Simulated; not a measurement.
C$_{3}$H$_{6}$F$_{2}$ (SMILES CC(C)(F)F)

```xyz
11

C    -1.8407    0.1181    1.5135
C    -2.2170    1.2995    0.6386
C    -1.2093    1.6863   -0.4281
F    -2.4397    2.3959    1.4517
F    -3.4249    1.0248    0.0239
H    -0.9022    0.3266    2.0612
H    -1.7050   -0.7909    0.8974
H    -2.6519   -0.0606    2.2446
H    -1.0462    0.8451   -1.1283
H    -1.5990    2.5543   -0.9929
H    -0.2433    1.9628    0.0354
```

Geometry: PBE-D3(BJ)/def2-SVP.

These are results of isolated molecule in a Gaussian basis; Kohn-Sham density functional theory, functional PBE0, not measurements.

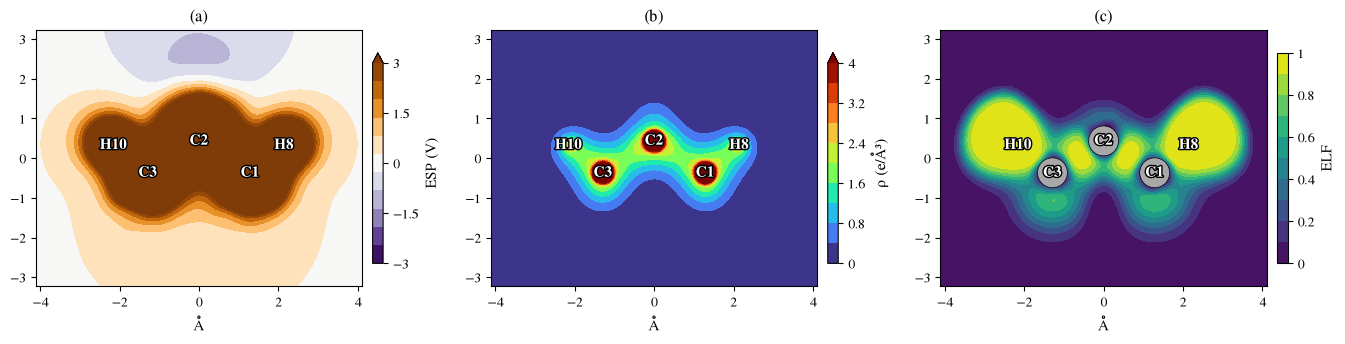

Figure 1. (a) molecular electrostatic potential; (b) electron density; (c) ELF on the plane of atoms C2, C3 and H10. Grey discs cover the atomic cores in the ELF map.

Q: Interpret the plot.

A: Atoms in the plane: C and H.
C–C (1.52 Å): ρ at the midpoint is about 1.8 e/Å³; the ELF peaks at about 0.95 between the atoms, as expected for a covalent bond.
C–H (1.11 Å): ρ at the midpoint is about 1.9 e/Å³; the ELF climbs to about 1 towards the hydrogen, as it does in any bond to H; a covalent bond by its length.
In this plane, outside the dense part of the molecule, the potential is most negative (−1.0 V) near F5, which lies off the plane.

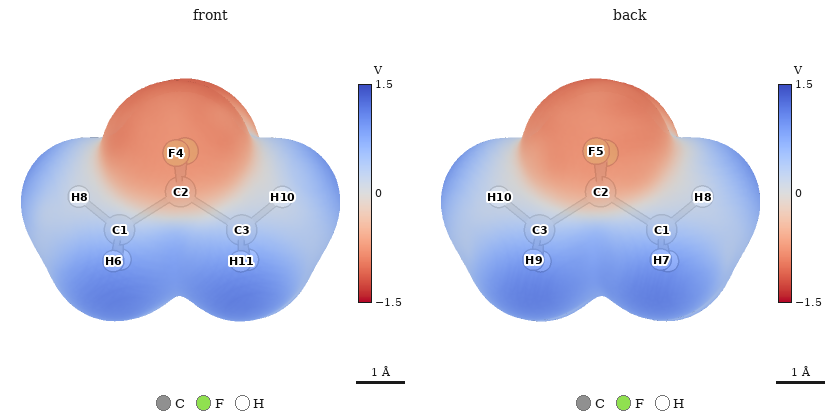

Figure 2. The electrostatic potential painted on the density surface at 0.002 e/bohr³, seen from the front and from behind; the colour scale runs from red (negative) to blue (positive).

Q: Describe the electrostatic potential map.

A: The most negative region (about −1.0 V) lies over F4 and F5, the most positive (about +1.1 V) over H6, H7, H9 and H11.

Q: What dipole moment does the calculation give?

A: Its dipole moment is 2.41 D.

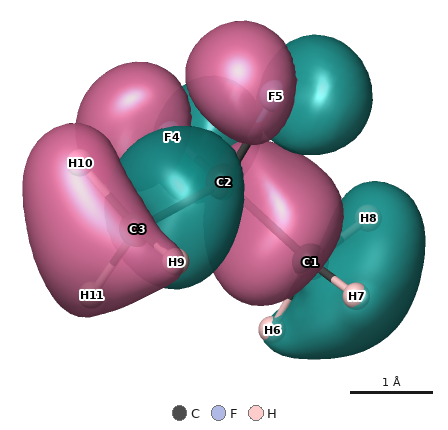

Figure 3. The HOMO at ±0.08 Å⁻³ᐟ² (teal and pink are the two phases), seen at an oblique angle.

Q: Where does this orbital lie, and at what energy?

A: It lies mainly on F4 (about 20 %), F5 (about 20 %), C2 (about 20 %), C1 (about 15 %) and C3 (about 15 %). Its energy is −9.53 eV.

Timing: the run behind this (11 atoms in its input) took 4.2 s on 2 threads of Intel Xeon 6975P-C (Granite Rapids). The command was `dft run input.yaml --threads 2 --pin off --max-ram 5220MiB --events-out events.jsonl --progress --plain --runs-dir runs`. The host was shared, so the time is rough. The program was a development build.
